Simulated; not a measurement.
## Energy and gradient calculation, with input and output: C5H12O

System: C5H12O, SMILES COC(C)(C)C.
Method: HSE06/def2-TZVP, RKS.

The geometry comes from this level: PBE0-D4/def2-TZVP. Figures and captions count atoms from 1; the log counts them from 0 in places.

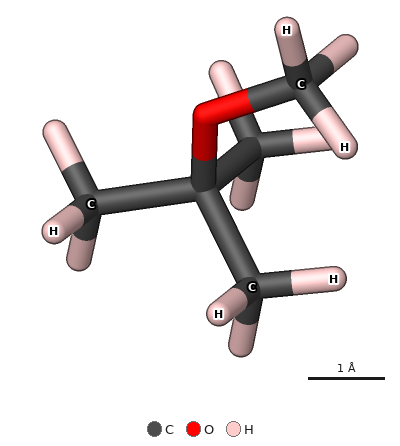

The input geometry (stick view, seen at a tilt). Bond lengths as drawn: C–C 1.52 Å, C–H 1.09 to 1.10 Å and C–O 1.40 to 1.43 Å.

## The input
```yaml
crystal:
  periodic: [false, false, false]
  atoms:
    - {symbol: C, position_ang: [1.100480, -0.959970, 1.521140]}
    - {symbol: O, position_ang: [0.926810, 0.250950, 0.840530]}
    - {symbol: C, position_ang: [-0.065020, 0.288910, -0.186400]}
    - {symbol: C, position_ang: [0.265150, -0.694660, -1.303090]}
    - {symbol: C, position_ang: [0.010140, 1.713440, -0.707460]}
    - {symbol: C, position_ang: [-1.452030, 0.012340, 0.382080]}
    - {symbol: H, position_ang: [1.887870, -0.791620, 2.256890]}
    - {symbol: H, position_ang: [1.419790, -1.774780, 0.859720]}
    - {symbol: H, position_ang: [0.196730, -1.278490, 2.055120]}
    - {symbol: H, position_ang: [1.283800, -0.531380, -1.661950]}
    - {symbol: H, position_ang: [0.173680, -1.732230, -0.975000]}
    - {symbol: H, position_ang: [-0.421230, -0.555430, -2.141050]}
    - {symbol: H, position_ang: [1.010890, 1.920540, -1.091450]}
    - {symbol: H, position_ang: [-0.713160, 1.872080, -1.509770]}
    - {symbol: H, position_ang: [-0.199490, 2.419500, 0.098370]}
    - {symbol: H, position_ang: [-2.212110, 0.180080, -0.383980]}
    - {symbol: H, position_ang: [-1.656610, 0.680160, 1.221850]}
    - {symbol: H, position_ang: [-1.555690, -1.019450, 0.724460]}
basis:
  gaussian: {orbitals: def2-TZVP}
hamiltonian: {xc: {name: HSE06}}
output: {forces: true, orbitals: {seedname: orbitals}}
```

Machine: 1 thread of Arm Neoverse V2, 24 GiB of memory available, shared host.

Launch command:
```bash
dft run run.yaml --threads 1 --pin off --max-ram 3480MiB --events-out events.jsonl --progress --plain --runs-dir runs
```

## What the program printed
```
Functional definition: HSE06
  name "HSE06"
  parameter a = 0.25
  parameter omega = 0.11/bohr
  exchange = pbe_x - a*pbe_x_sr(omega) + a*exact_x_sr(omega)
  correlation = pbe_c
1579 factors; their error is unknown
124 factors; integrals over basis functions are off by at most 2.8e-7 eV
mean field evaluation 1: about -7407.1667 eV, gradient 7.9e1 eV
mean field evaluation 2: about -7398.3253 eV, gradient 9.6e1 eV
mean field evaluation 4: about -7421.3323 eV, gradient 5.8e0 eV
mean field evaluation 8: about -7421.3613 eV, gradient 6.5e-1 eV
mean field evaluation 16: about -7421.3619 eV, gradient 5.8e-5 eV
mean field -7421.36189534 eV, -272.7300192739 hartree, gradient 1.1e-5 eV, S^2 0.000000; 0 other end points of the search recorded, 0 dependent functions left out
the calculation of the forces begins
reference -7421.36194232 eV, -272.7300210006 hartree; 25, 25 occupied and 233, 233 virtual orbitals, 1579 factors
Total energy: -7421.36194232 eV, -272.7300210006 hartree
Atom 0 at     1.100480    -0.959970     1.521140 Å, force     0.008567    -0.013646     0.014085 eV/Å
Atom 1 at     0.926810     0.250950     0.840530 Å, force     0.011699     0.007119     0.009009 eV/Å
Atom 2 at    -0.065020     0.288910    -0.186400 Å, force    -0.000967    -0.001748    -0.000190 eV/Å
Atom 3 at     0.265150    -0.694660    -1.303090 Å, force     0.001535    -0.008528    -0.016169 eV/Å
Atom 4 at     0.010140     1.713440    -0.707460 Å, force    -0.000242     0.018487    -0.008089 eV/Å
Atom 5 at    -1.452030     0.012340     0.382080 Å, force    -0.018258    -0.000763     0.002764 eV/Å
Atom 6 at     1.887870    -0.791620     2.256890 Å, force     0.006222    -0.000093     0.006451 eV/Å
Atom 7 at     1.419790    -1.774780     0.859720 Å, force     0.004726    -0.005090     0.002449 eV/Å
Atom 8 at     0.196730    -1.278490     2.055120 Å, force     0.000513    -0.003196     0.006597 eV/Å
Atom 9 at     1.283800    -0.531380    -1.661950 Å, force     0.005662    -0.001213    -0.006018 eV/Å
Atom 10 at     0.173680    -1.732230    -0.975000 Å, force     0.000674    -0.007003    -0.003649 eV/Å
Atom 11 at    -0.421230    -0.555430    -2.141050 Å, force    -0.002402    -0.002020    -0.008144 eV/Å
Atom 12 at     1.010890     1.920540    -1.091450 Å, force     0.005162     0.005385    -0.003174 eV/Å
Atom 13 at    -0.713160     1.872080    -1.509770 Å, force    -0.002357     0.004717    -0.004444 eV/Å
Atom 14 at    -0.199490     2.419500     0.098370 Å, force    -0.000657     0.007754     0.002463 eV/Å
Atom 15 at    -2.212110     0.180080    -0.383980 Å, force    -0.008268     0.000487    -0.002093 eV/Å
Atom 16 at    -1.656610     0.680160     1.221850 Å, force    -0.005462     0.003481     0.005322 eV/Å
Atom 17 at    -1.555690    -1.019450     0.724460 Å, force    -0.006148    -0.004130     0.002830 eV/Å
Dipole moment:    -0.148116    -0.181858    -0.075447 e Å
```

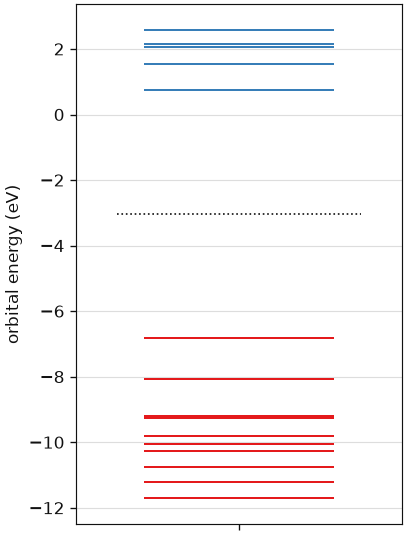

Orbital energies near the frontier; the dotted line parts filled from empty levels, and levels within 0.02 eV of each other stand side by side. Highest filled −6.83 eV, lowest empty 0.74 eV, 7.57 eV apart.

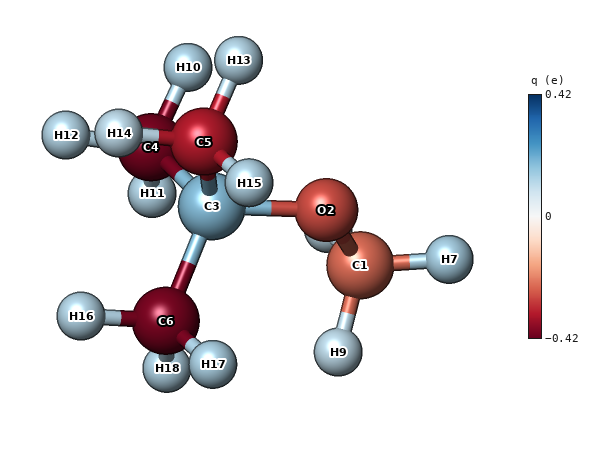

Mulliken charges, as the colour of each atom (ball-and-stick view, seen at a tilt; atoms are numbered from 1 in the order of the input). By element: C −0.40 to +0.18, O −0.27 and H +0.11 to +0.14 e.

## Results in brief

| quantity | value |
| --- | --- |
| outcome | converged |
| total energy | −272.730021 hartree |
| basis functions | 258 |
| largest force | 0.021 eV/Å |
| SCF solution under orbital rotations | stable |
| HOMO | −6.83 eV |
| LUMO | 0.74 eV |
| dipole moment | 1.18 D |
| wall time | 26 s |
| peak memory | 0.82 GiB |
